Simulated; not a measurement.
# BCl2H2N (SMILES NB(Cl)Cl): r2SCAN0/cc-pVTZ (accuracy low)

What is the vertical electron affinity of BCl2H2N at r2SCAN0/cc-pVTZ (accuracy low)? 

The results are computed with an electronic-structure code.

### Step 1. Starting point

BCl2H2N has 6 atoms, charge 0, and is taken as a singlet. SMILES: `NB(Cl)Cl`. The coordinates come from a PBE0-D4/def2-TZVP relaxation.

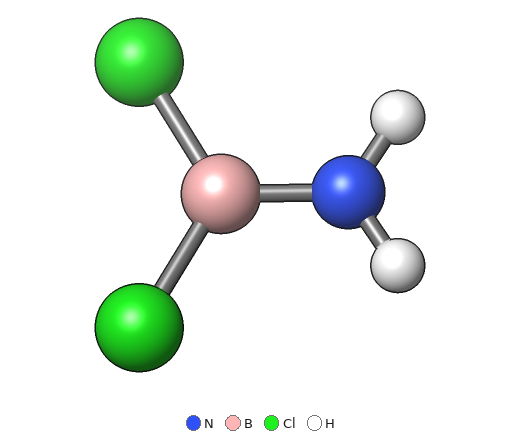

The structure, seen from a chosen angle (nitrogen blue, boron pink, chlorine green, hydrogen white).

### Step 2. The energy at r2SCAN0/cc-pVTZ (accuracy low)

input.yaml reads:

```yaml
crystal:
  periodic: [false, false, false]
  atoms:
    - symbol: N
      position_ang: [0.479500, 0.537500, 0.353200]
    - symbol: B
      position_ang: [-0.329000, -0.400500, -0.264400]
    - symbol: Cl
      position_ang: [-2.038200, -0.065500, -0.525000]
    - symbol: Cl
      position_ang: [0.342900, -1.939100, -0.796300]
    - symbol: H
      position_ang: [1.458300, 0.378700, 0.517300]
    - symbol: H
      position_ang: [0.128700, 1.425000, 0.668800]
basis:
  gaussian:
    orbitals: cc-pVTZ
magnetization:
  spin_polarized: false
  initial_magnetization: 0
hamiltonian:
  xc: {name: r2SCAN0}
  pseudopotentials: {relativity: none}
accuracy: low
```

Launch:

```sh
$ dft run input.yaml --threads 1 --pin off --max-ram 2610MiB --events-out events.jsonl --progress --plain --runs-dir runs
```

The log of the run:

```text
Warning: RAYON_NUM_THREADS=1 ignored (pool sized by the plan → 1); use --threads N
Functional definition: r2SCAN0
  name "r2SCAN0"
  parameter a = 0.25
  parameter k0 = 0.174
  parameter k1 = 0.065
  parameter a1 = 4.9479
  exchange = (1 - a)*r2scan_x(k0 = k0, k1 = k1, a1 = a1) + a*exact_x
  correlation = r2scan_c
1108 factors; their error is unknown
mean field evaluation 1: about -27241.6627 eV, gradient 5.1e1 eV
mean field evaluation 2: about -27237.3681 eV, gradient 6.5e1 eV
mean field evaluation 4: about -27246.4717 eV, gradient 1.7e0 eV
mean field evaluation 8: about -27246.4786 eV, gradient 2.7e-2 eV
mean field evaluation 16: about -27246.6288 eV, gradient 4.8e-5 eV
mean field -27246.62880758 eV, -1001.2951402501 hartree, gradient 4.8e-5 eV, S^2 0.000000; 0 other end points of the search recorded, 0 dependent functions left out
reference -27246.62881472 eV, -1001.2951405127 hartree; 24, 24 occupied and 132, 132 virtual orbitals, 1108 factors
Total energy: -27246.62881472 eV, -1001.2951405127 hartree
```

Run time: 9.9 s. Hardware: 1 thread of Arm Neoverse V1, shared host; peak memory 0.26 GiB.

### Step 3. The doublet anion, same level

input.yaml: that of step 2 with these lines changed.

```diff
@@ -1 +1,4 @@
+basis:
+  gaussian:
+    orbitals: cc-pVTZ
 crystal:
@@ -15,8 +18,6 @@
       position_ang: [0.128700, 1.425000, 0.668800]
-basis:
-  gaussian:
-    orbitals: cc-pVTZ
+total_charge: -1
 magnetization:
-  spin_polarized: false
-  initial_magnetization: 0
+  spin_polarized: true
+  initial_magnetization: 1
 hamiltonian:
```

Launch:

```sh
$ dft run input.yaml --threads 1 --pin off --max-ram 2610MiB --events-out events.jsonl --progress --plain --runs-dir runs
```

The log of the run (excerpt; [...] marks lines left out):

```text
Warning: RAYON_NUM_THREADS=1 ignored (pool sized by the plan → 1); use --threads N
[... 8 set-up lines as earlier in the session ...]
1108 factors; their error is unknown
mean field evaluation 1: about -27240.2451 eV, gradient 3.0e1 eV
mean field evaluation 2: about -27229.1355 eV, gradient 5.5e1 eV
mean field evaluation 4: about -27244.0140 eV, gradient 2.3e0 eV
mean field evaluation 8: about -27244.0444 eV, gradient 5.6e-2 eV
mean field evaluation 16: about -27244.1946 eV, gradient 2.3e-3 eV
mean field evaluation 32: about -27244.4511 eV, gradient 1.6e-3 eV
mean field -27244.45112994 eV, -1001.2151120730 hartree, gradient 2.1e-5 eV, S^2 0.757635; 2 other end points of the search recorded, 0 dependent functions left out
reference -27244.45113873 eV, -1001.2151123960 hartree; 25, 24 occupied and 131, 132 virtual orbitals, 1108 factors
Total energy: -27244.45113873 eV, -1001.2151123960 hartree
```

It took 49 s on 1 thread of Arm Neoverse V1, shared host; peak memory 0.45 GiB.

### Step 4. What came out

At r2SCAN0/cc-pVTZ (accuracy low):

| quantity | value |
| --- | --- |
| singlet BCl2H2N: total energy | -1001.29514 Eh |
| doublet anion: total energy | -1001.21511 Eh |
| doublet anion: ⟨S²⟩ | 0.758 |
| vertical electron affinity (to the doublet anion) | -2.178 eV |

In words: The anion lies 2.18 eV (210 kJ/mol) above the neutral: the electron isn't bound at this level, and such a value depends on the basis. Without diffuse functions anions come out too high. The accuracy setting (singlet BCl2H2N) is loose, so the last digits carry no meaning. The accuracy setting (doublet anion) is loose, so the last digits carry no meaning.
